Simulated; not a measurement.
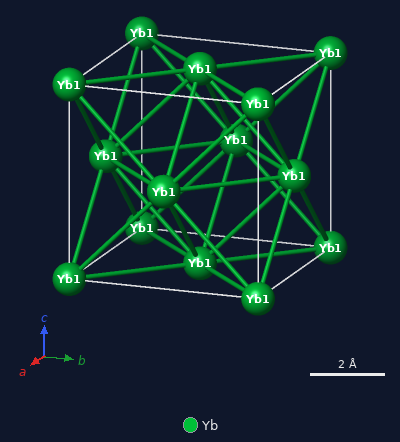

*The input geometry (ball-and-stick view of the cell 4 times as large as that of the calculation, set on its symmetry axes, seen slightly off an axis; atoms are numbered from 1 in the order of the input). An atom can appear more than once, as a periodic image.*

Near neighbours in the periodic cell (some may lie outside the picture): Yb has 12 Yb at 3.88 Å.

Yb: single-point calculation

Yb (Fm-3m, 1 atom in the cell), computed with DFT, r2SCAN, plane waves, PAW, no spin polarisation.

Figures and captions count atoms from 1; the log counts them from 0 in places.

### Input
```yaml
crystal:
  lattice:
    - [0.0, 2.745000282, 2.745000282]
    - [2.745000282, 0.0, 2.745000282]
    - [2.745000282, 2.745000282, 0.0]
  atoms:
    - { symbol: Yb, position: [0.0, 0.0, 0.0] }
basis:
  ecutwfc: 500
  ecutrho_ratio: 4
kpoints:
  mp_grid: { grid: [10, 10, 10] }
hamiltonian:
  xc: r2scan
  pseudopotentials: { kind: paw, source: dft }
scf:
  occupations: { method: gaussian, width: 0.05 }
  mixing: { algorithm: anderson, beta: 0.7, ndim: 16 }
output:
  forces: true
  stress: true
```

Command:
```bash
dft run input.yaml --threads 4 --pin off --max-ram 9216MiB --backend cpu --events-out ev --progress --plain --runs-dir out
```

### The program's output
```
Warning: basis.ecutwfc = 500 eV is below the records' recommended 820 eV, and the density's cutoff is lower with it unless basis.ecutrho_ratio is high enough to keep the records' density cutoff: compare with a run at a higher cutoff
Warning: basis.ecutrho_ratio = 4 (ecutrho = 2000 eV) is below the records' recommended 6560 eV
Engine: dft, aarch64-unknown-linux-gnu
Pseudopotentials: kind: paw
Pseudopotential: Yb, paw, valence charge 24, recommended cutoff 820 eV (normal), Yb.paw
Functional definition: r2SCAN
  parameter k0 = 0.174
  parameter k1 = 0.065
  parameter a1 = 4.9479
  exchange = r2scan_x(k0 = k0, k1 = k1, a1 = a1)
  correlation = r2scan_c
Crystal: 1 atoms, lattice volume = 41.367 Å³
Basis set: ecut = 500 eV, 1067 PW (Γ), exchange–correlation on 120×120×120 points (64 copies of the dense FFT grid, shifted against one another)
Bands: 16, of which v1, the nominal top of the filled ones, is band 12 counted from 1 (11 counted from 0)
Symmetry: 48 space group operations
Space group: Fm-3m (ITA 225), of the structure as read, at distance tolerance 3.5e-5 Å
k-points: 47 of 1000
Non-local potential: Yb, projectors of the file, l = 0: 2, l = 1: 2, l = 2: 2, l = 3: 3
PAW form: soft (Blöchl's): semilocal exchange-correlation on the pseudo side does not see the compensation charge
PAW frozen core: Yb, regenerated for the run's functional (the file was generated under x = pbe(κ = 0.804, μ = 0.2195149727645171), c = pbe(β = 0.06672455060314922))
PAW one-centre angular grid: Yb, 2702 points (default); XC on 160 Gauss nodes
Initial density: superposition of atomic densities (chi_scale 0.1, normalization cell)
Initial wavefunctions: pseudopotential atomic-orbital guess
Functional: x = r2scan, c = r2scan; τ floored in thin density (d = 2e-4 eV/Å³)
SCF iter   1: F=—  HF=-13818.598453 eV  |F-HF|=—  |Δ(HF+E_count)|=         —  Δρ=7.59e-2  dr2=1.64e0  dr2_τ=5.19e-3  ethr=3.10e-3  ⟨swp⟩=5.2  Hψ=3936  notcnv=0
preconditioner: auto → none  [metal: Δε(μ)=0.032 eV  Ē_g=11.081 eV  σ=0.050 eV  W_gap=0.35  n_scr=14 (ndim 16)  ℏωp=27.1 eV  f_vac=0.000  D(μ)=1.64/eV (n_scr^D=14)  sad-step TF]
SCF iter   2: F=—  HF=-13823.988153 eV  |F-HF|=—  |Δ(HF+E_count)|=    5.39e0  Δρ=6.11e-1  dr2=1.14e2  dr2_τ=1.03e-1  ethr=3.10e-3  ⟨swp⟩=4.8  Hψ=2495  notcnv=0  defer=15  κ⁻¹=1.0e0(r=1)
SCF iter   3: F=—  HF=-13818.461265 eV  |F-HF|=—  |Δ(HF+E_count)|=    5.53e0  Δρ=5.35e-2  dr2=9.27e-1  dr2_τ=1.70e-3  ethr=3.10e-3  ⟨swp⟩=5.7  Hψ=2699  notcnv=0  κ⁻¹=2.7e-4(r=2)
SCF iter   4: F=—  HF=-13818.402406 eV  |F-HF|=—  |Δ(HF+E_count)|=   5.89e-2  Δρ=4.69e-2  dr2=7.03e-1  dr2_τ=3.56e-4  ethr=3.10e-3  ⟨swp⟩=1.7  Hψ=1213  notcnv=0  κ⁻¹=1.8e-5(r=3)
SCF iter   5: F=—  HF=-13818.330411 eV  |F-HF|=—  |Δ(HF+E_count)|=   7.20e-2  Δρ=3.52e-2  dr2=3.92e-1  dr2_τ=2.05e-4  ethr=2.93e-3  ⟨swp⟩=1.3  Hψ=1116  notcnv=0  κ⁻¹=4.8e-7(r=4)
SCF iter   6: F=—  HF=-13818.293180 eV  |F-HF|=—  |Δ(HF+E_count)|=   3.72e-2  Δρ=1.52e-2  dr2=7.97e-2  dr2_τ=2.25e-4  ethr=1.63e-3  ⟨swp⟩=2.1  Hψ=987  notcnv=0  κ⁻¹=1.6e-7(r=5)
SCF iter   7: F=—  HF=-13818.315196 eV  |F-HF|=—  |Δ(HF+E_count)|=   2.20e-2  Δρ=2.50e-2  dr2=2.21e-1  dr2_τ=8.27e-4  ethr=3.32e-4  ⟨swp⟩=2.4  Hψ=1265  notcnv=0  κ⁻¹=1.6e-8(r=6)
SCF iter   8: F=—  HF=-13818.313774 eV  |F-HF|=—  |Δ(HF+E_count)|=   1.42e-3  Δρ=2.45e-2  dr2=2.12e-1  dr2_τ=8.04e-4  ethr=3.32e-4  ⟨swp⟩=1.1  Hψ=791  notcnv=0  κ⁻¹=9.8e-10(r=7)
SCF iter   9: F=—  HF=-13818.287404 eV  |F-HF|=—  |Δ(HF+E_count)|=   2.64e-2  Δρ=1.69e-3  dr2=1.42e-3  dr2_τ=1.46e-4  ethr=3.32e-4  ⟨swp⟩=3.6  Hψ=1473  notcnv=0  κ⁻¹=4.2e-10(r=8)
SCF iter  10: F=—  HF=-13818.287205 eV  |F-HF|=—  |Δ(HF+E_count)|=   1.99e-4  Δρ=6.58e-4  dr2=1.18e-4  dr2_τ=1.74e-5  ethr=5.93e-6  ⟨swp⟩=1.2  Hψ=1133  notcnv=0  κ⁻¹=9.5e-11(r=9)
SCF iter  11: F=—  HF=-13818.287858 eV  |F-HF|=—  |Δ(HF+E_count)|=   6.53e-4  Δρ=4.91e-3  dr2=7.81e-3  dr2_τ=1.92e-5  ethr=4.91e-7  ⟨swp⟩=2.0  Hψ=1325  notcnv=0  κ⁻¹=8.6e-12(r=10)
SCF iter  12: F=—  HF=-13818.287272 eV  |F-HF|=—  |Δ(HF+E_count)|=   5.86e-4  Δρ=1.57e-3  dr2=7.47e-4  dr2_τ=7.85e-6  ethr=4.91e-7  ⟨swp⟩=2.0  Hψ=1333  notcnv=0  κ⁻¹=4.0e-12(r=11)
SCF iter  13: F=—  HF=-13818.287214 eV  |F-HF|=—  |Δ(HF+E_count)|=   5.81e-5  Δρ=4.96e-4  dr2=6.28e-5  dr2_τ=4.85e-6  ethr=4.91e-7  ⟨swp⟩=2.3  Hψ=1106  notcnv=0  κ⁻¹=3.2e-12(r=12)
SCF iter  14: F=—  HF=-13818.287280 eV  |F-HF|=—  |Δ(HF+E_count)|=   6.55e-5  Δρ=1.57e-3  dr2=8.07e-4  dr2_τ=1.19e-6  ethr=2.62e-7  ⟨swp⟩=2.3  Hψ=1362  notcnv=0  κ⁻¹=9.8e-13(r=13)
SCF iter  15: F=—  HF=-13818.287210 eV  |F-HF|=—  |Δ(HF+E_count)|=   6.99e-5  Δρ=6.45e-5  dr2=1.04e-6  dr2_τ=1.21e-7  ethr=2.62e-7  ⟨swp⟩=2.1  Hψ=1247  notcnv=0  κ⁻¹=8.0e-13(r=14)
SCF iter  16: F=—  HF=-13818.287210 eV  |F-HF|=—  |Δ(HF+E_count)|=   1.14e-7  Δρ=6.91e-5  dr2=1.33e-6  dr2_τ=1.60e-8  ethr=4.35e-9  ⟨swp⟩=1.4  Hψ=784  notcnv=0  κ⁻¹=5.3e-13(r=15)
SCF iter  17: F=-13818.287210 eV  HF=-13818.287210 eV  |F-HF|=1.22e-7  |Δ(HF+E_count)|=   1.36e-7  Δρ=1.79e-5  dr2=8.38e-8  dr2_τ=1.66e-9  ethr=4.17e-10  ⟨swp⟩=3.8  Hψ=2901  notcnv=0
SCF 1 converged in 17 iterations: F = -13818.287210 eV  dr2 = 8.38e-8
  greatest PAW one-centre occupation: 0.968 electrons in one spin orbital (limit 2), on the Yb atom at site 0 (counted from 0), in its partial waves of l = 3
```

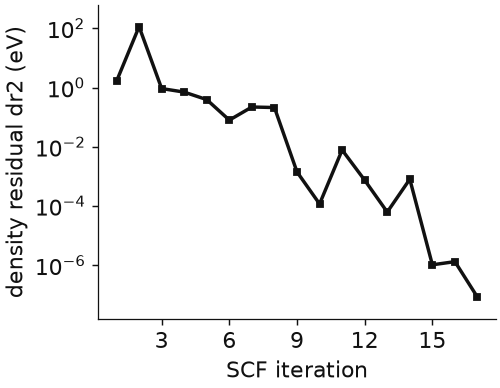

*Convergence of the self-consistent field: density residual dr2 against the SCF iteration.*

The residual falls unevenly and jumps up by a factor of two or more 4 times on the way down.

```
SCF converged after 17 iterations
Stability not checked: this state was not tested for a lower state beside it, because the mixer in use, unlike msr1, does not test its closes by its own steps (another_mixer; see scf.mixing.algorithm and scf.lower_state_search)
Free energy (F): -13818.287210 eV
Harris-Foulkes:  -13818.287210 eV  (|F-HF|=1.22e-7)
Internal energy: -13818.284932 eV  (E = F + TS)
E sigma→0 (E₀):  -13818.286071 eV
Entropy (-TS):   -0.002278 eV (-2.278 meV/atom)
Fermi energy:    8.774568 eV
--- Per-component energies (eV) ---
  E_band       = -54.760842
  E_kinetic    = 479.658737
  E_local      = -7405.825342  (includes V_loc(G=0)·N_el)
  E_nonlocal   = 1252.228141
  E_hartree    = 3001.802333
  E_xc         = -424.042466
  E_vxc        = -275.068077  (∫ρ·V_xc dr)
  E_paw        = -7259.516603  (= ΣΔE_a)
  E_vpaw       = -125.445651  (= ΣTr[D̂ρ^β])
  E_aug_tail   = -0.004297  (compensation charges beyond the density's cutoff)
  E_vtau       = 16.060539  (kinetic-family band-sum trace: ∫τ·v_τ [+ j·A + Jᵃ·Aᵃ] dr)
  E_ewald      = -3463.364283
  E_core_change = 0.778849  (= ΣΔE_core)
  E_smearing   = -0.002278  (= −TS)
  E_closure    = -0.000000  (closes the sum)
  Σ components = -13818.287210   (vs F -13818.287210, Δ=0.00e0)
--- Forces (eV/Å), atoms counted from 1 ---
  atom   1  Yb    -0.00000000     0.00000000    -0.00000000
  max |Σ_I F_I| component: 2.05e-32 eV/Å
--- Stress (GPa, compression-positive) ---
       -2.584845       0.000000      -0.000000
       -0.000000      -2.584845      -0.000000
        0.000000      -0.000000      -2.584845
  P = ⅓ Tr σ = -2.5848 GPa (-25.848 kbar)
```

### Key numbers

- outcome: converged
- space group (tolerance 0.01 Å): Fm-3m (225)
- electrons treated: 24
- free energy: −13818.2872 eV
- Fermi energy: 8.775 eV
- pressure: −2.58 GPa
- largest force (length of the vector): under 0.001 eV/Å
- hardware: 4 threads of Arm Neoverse V1, 24 GiB of memory available, shared host
- wall time: 2.3 s (CPU time 8.1 s)
- peak memory: 0.44 GiB

### Remarks

Settings chosen away from the usual ones: hamiltonian.pseudopotentials = {"kind": "paw", "source": "dft"}, scf.mixing.algorithm = "anderson", scf.mixing.beta = 0.7, scf.mixing.ndim = 16. Warnings of the run: the cutoff is below the recommended one.
